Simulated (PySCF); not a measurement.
Geometry relaxation, with input and output: C₂H₃F₂

System: C₂H₃F₂, multiplicity 2, SMILES F[CH]CF.
Method: PBE0-D3(BJ)/def2-SVP geometry optimisation, gas phase (PySCF 2.14.0).

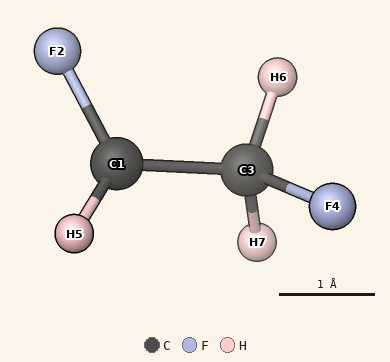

The structure as given in the input (ball-and-stick view, seen at a tilt; atoms are numbered from 1 in the order of the input). Bond lengths as drawn: C–C 1.47 Å, C–F 1.34 to 1.39 Å and C–H 1.07 to 1.10 Å.

### Results in brief

```tsv
quantity	value
outcome	converged
total energy	−277.129656 hartree
⟨S²⟩	0.754
dipole moment	1.81 D
point group	C1
hardware	1 CPU thread, shared host
wall time	38 s
peak memory	0.53 GiB
```

### Input
```
{"job": {"xc": "PBE0", "basis": "def2-SVP", "d3": "d3bj", "grid": 1, "kind": "geom"}, "charge": 0, "multiplicity": 2}
C      0.233485     0.424923    -0.629647
F      0.769027     1.449523     0.045654
C     -1.198429     0.150006    -0.452791
F     -1.891442     0.298852    -1.648691
H      0.831431     0.067488    -1.447225
H     -1.642710     0.844676     0.266291
H     -1.389667    -0.888588    -0.146227
```

The first line tells a small driver script what to run in PySCF; the rest is the geometry in Å.

Run as:
```bash
OMP_NUM_THREADS=1 python <driver script> task.json out
```

### The program's output
```
step   0  E = -277.12676345  max force = 0.017783
step   1  E = -277.12859734  max force = 0.003804
step   2  E = -277.12770401  max force = 0.010564
step   3  E = -277.12849408  max force = 0.004973
step   4  E = -277.12874994  max force = 0.001880
step   5  E = -277.12895490  max force = 0.001492
step   6  E = -277.12917969  max force = 0.001429
step   7  E = -277.12942648  max force = 0.001191
step   8  E = -277.12961907  max force = 0.000606
step   9  E = -277.12965331  max force = 0.000296
step  10  E = -277.12965592  max force = 0.000191
optimisation converged
```

### Trajectory as extended XYZ (Å, eV, eV/Å), 11 frames, from step=0 to step=10
```
7
Properties=species:S:1:pos:R:3:forces:R:3 step=0 energy=-7541.00334
C     0.2335    0.4249   -0.6297   -0.0580   0.6106   0.9144
F     0.7690    1.4495    0.0457   -0.2192  -0.2577  -0.2691
C    -1.1984    0.1500   -0.4528   -0.3519  -0.0776  -0.7174
F    -1.8914    0.2989   -1.6487    0.0771   0.0918  -0.0537
H     0.8314    0.0675   -1.4472    0.3564  -0.3020  -0.5212
H    -1.6427    0.8447    0.2663    0.1199   0.0807   0.4018
H    -1.3897   -0.8886   -0.1462    0.0758  -0.1456   0.2450
7
Properties=species:S:1:pos:R:3:forces:R:3 step=1 energy=-7541.05324
C     0.2457    0.4335   -0.5985   -0.1956   0.0693  -0.0646
F     0.6218    1.6418   -0.1953    0.1342   0.0735  -0.0287
C    -1.1874    0.1149   -0.4296    0.0370  -0.0359  -0.1025
F    -1.8919    0.2563   -1.6142    0.0317   0.0425   0.0984
H     0.8537    0.0244   -1.4150   -0.0140  -0.0529   0.1135
H    -1.6074    0.8010    0.3260    0.0007  -0.0560  -0.0028
H    -1.3228   -0.9245   -0.0871    0.0061  -0.0404  -0.0133
7
Properties=species:S:1:pos:R:3:forces:R:3 step=2 energy=-7541.02893
C     0.2220    0.4736   -0.5966    0.4528  -0.3611  -0.3846
F     0.7157    1.6476   -0.2137   -0.5432   0.0097   0.1318
C    -1.2006    0.1150   -0.4335    0.0869   0.5347   0.1658
F    -1.9074    0.2506   -1.6150    0.0070   0.0103   0.0231
H     0.8311    0.0134   -1.3816   -0.0024  -0.1467   0.0426
H    -1.6435    0.7792    0.3269   -0.0780  -0.0462   0.0628
H    -1.3057   -0.9321   -0.1004    0.0768  -0.0006  -0.0416
7
Properties=species:S:1:pos:R:3:forces:R:3 step=3 energy=-7541.05043
C     0.2349    0.4504   -0.5924    0.1679  -0.0830  -0.2429
F     0.6726    1.6439   -0.2027   -0.2557   0.0003   0.0627
C    -1.1937    0.1141   -0.4310    0.0581   0.2457   0.0578
F    -1.8944    0.2501   -1.6165    0.0144   0.0294   0.0409
H     0.8363    0.0258   -1.4037    0.0093  -0.1381   0.0648
H    -1.6278    0.7915    0.3231   -0.0392  -0.0429   0.0448
H    -1.3161   -0.9284   -0.0906    0.0452  -0.0114  -0.0282
7
Properties=species:S:1:pos:R:3:forces:R:3 step=4 energy=-7541.05739
C     0.2388    0.4426   -0.5982    0.0136   0.0449  -0.0967
F     0.6471    1.6441   -0.2021   -0.0594   0.0054  -0.0078
C    -1.1901    0.1163   -0.4306    0.0236   0.0603   0.0131
F    -1.8950    0.2578   -1.6123   -0.0077   0.0311   0.0182
H     0.8448    0.0186   -1.4061    0.0197  -0.0886   0.0657
H    -1.6190    0.7940    0.3263   -0.0030  -0.0369   0.0370
H    -1.3149   -0.9262   -0.0908    0.0132  -0.0162  -0.0296
7
Properties=species:S:1:pos:R:3:forces:R:3 step=5 energy=-7541.06297
C     0.2382    0.4435   -0.6035   -0.0459   0.0767  -0.0152
F     0.6358    1.6531   -0.2215    0.0064  -0.0084  -0.0437
C    -1.1893    0.1192   -0.4303    0.0230  -0.0221   0.0202
F    -1.9034    0.2755   -1.6040   -0.0245   0.0343  -0.0024
H     0.8545   -0.0015   -1.3915    0.0295  -0.0507   0.0526
H    -1.6140    0.7853    0.3391    0.0085  -0.0220   0.0264
H    -1.3101   -0.9279   -0.1020    0.0029  -0.0078  -0.0378
7
Properties=species:S:1:pos:R:3:forces:R:3 step=6 energy=-7541.06909
C     0.2361    0.4455   -0.6085   -0.0597   0.0735   0.0211
F     0.6291    1.6634   -0.2511    0.0342  -0.0002  -0.0489
C    -1.1895    0.1224   -0.4296    0.0147  -0.0611   0.0268
F    -1.9163    0.3007   -1.5925   -0.0243   0.0332  -0.0131
H     0.8662   -0.0267   -1.3688    0.0267  -0.0299   0.0367
H    -1.6088    0.7728    0.3561    0.0151  -0.0122   0.0178
H    -1.3051   -0.9308   -0.1194   -0.0067  -0.0034  -0.0404
7
Properties=species:S:1:pos:R:3:forces:R:3 step=7 energy=-7541.07580
C     0.2333    0.4473   -0.6117   -0.0358   0.0478   0.0269
F     0.6240    1.6762   -0.2934    0.0309   0.0087  -0.0350
C    -1.1904    0.1257   -0.4285   -0.0001  -0.0613   0.0249
F    -1.9315    0.3392   -1.5774   -0.0153   0.0271  -0.0169
H     0.8807   -0.0592   -1.3340    0.0183  -0.0164   0.0202
H    -1.6018    0.7539    0.3790    0.0099  -0.0071   0.0121
H    -1.3026   -0.9358   -0.1478   -0.0079   0.0011  -0.0322
7
Properties=species:S:1:pos:R:3:forces:R:3 step=8 energy=-7541.08104
C     0.2305    0.4490   -0.6112    0.0068   0.0164   0.0167
F     0.6166    1.6925   -0.3504    0.0084   0.0096  -0.0131
C    -1.1920    0.1290   -0.4283   -0.0156  -0.0311   0.0052
F    -1.9460    0.3958   -1.5592   -0.0018   0.0141  -0.0113
H     0.9011   -0.0995   -1.2793    0.0072  -0.0047   0.0052
H    -1.5954    0.7238    0.4081   -0.0020  -0.0042   0.0067
H    -1.3030   -0.9432   -0.1936   -0.0029  -0.0001  -0.0094
7
Properties=species:S:1:pos:R:3:forces:R:3 step=9 energy=-7541.08197
C     0.2298    0.4508   -0.6071    0.0152   0.0016   0.0080
F     0.6094    1.7030   -0.3805   -0.0077   0.0022  -0.0020
C    -1.1931    0.1293   -0.4299   -0.0131  -0.0016  -0.0086
F    -1.9495    0.4276   -1.5523    0.0085   0.0015   0.0009
H     0.9149   -0.1178   -1.2429    0.0016  -0.0002   0.0001
H    -1.5964    0.7028    0.4216   -0.0052  -0.0030   0.0011
H    -1.3032   -0.9483   -0.2228    0.0007  -0.0005   0.0004
7
Properties=species:S:1:pos:R:3:forces:R:3 step=10 energy=-7541.08205
C     0.2299    0.4523   -0.6034    0.0098  -0.0023   0.0070
F     0.6046    1.7073   -0.3849   -0.0093   0.0016   0.0011
C    -1.1934    0.1282   -0.4315   -0.0055   0.0057  -0.0077
F    -1.9468    0.4336   -1.5540    0.0067  -0.0029   0.0012
H     0.9202   -0.1191   -1.2311    0.0005   0.0004  -0.0004
H    -1.6002    0.6958    0.4224   -0.0036  -0.0021  -0.0013
H    -1.3025   -0.9507   -0.2313    0.0014  -0.0005   0.0000
```

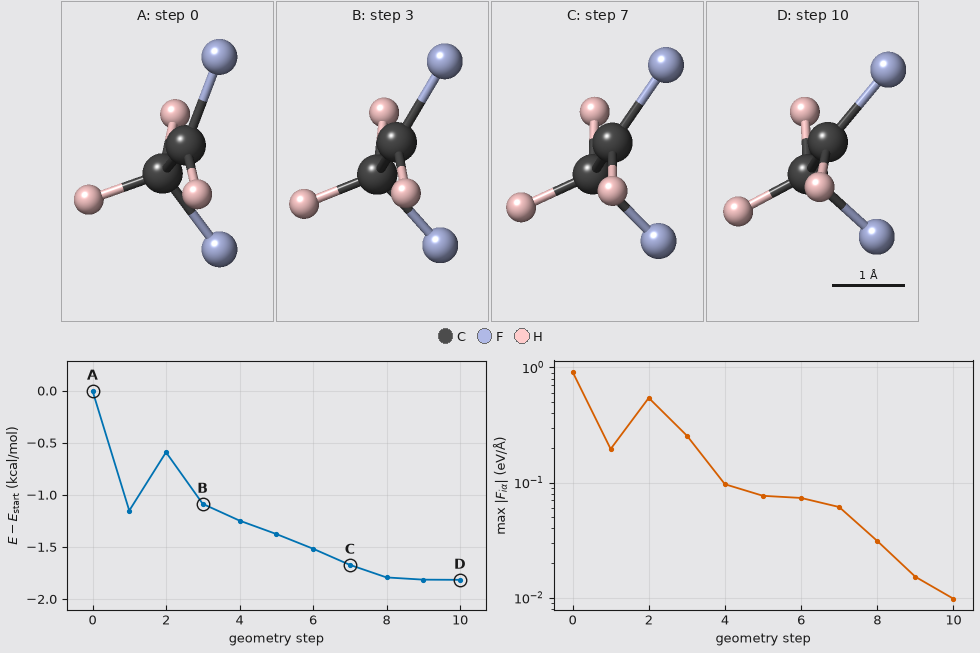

Frames of the relaxation (ball-and-stick view, seen at an oblique angle) above the curves, on which the letters mark them (steps are counted from 0).

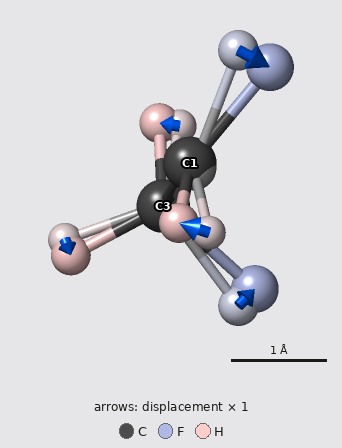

Start (faint) and end (solid) with the displacements as blue arrows, at true length (ball-and-stick view, seen at an oblique angle). The two geometries are laid on each other by the best rigid fit. F2 moves most after the best rigid fit: 0.38 Å. By element the largest moves are F 0.38 Å, H 0.34 Å, C 0.06 Å. Among the contacts that change: C1–H5 1.074 → 1.094 Å, C1–F2 1.339 → 1.328 Å, C3–H6 1.094 → 1.103 Å, C3–F4 1.390 → 1.386 Å. Among the angles that change: F4–C3–H7 104.7° → 108.0°, C1–C3–H7 112.3° → 109.4°. Over 10 geometry steps the energy falls by 1.82 kcal/mol. The largest force component goes from 0.91 to 0.0098 eV/Å. (Atoms are counted from 1 in the order of the input.)

Hardware: one thread of Arm Neoverse N1. The machine was shared with other jobs.
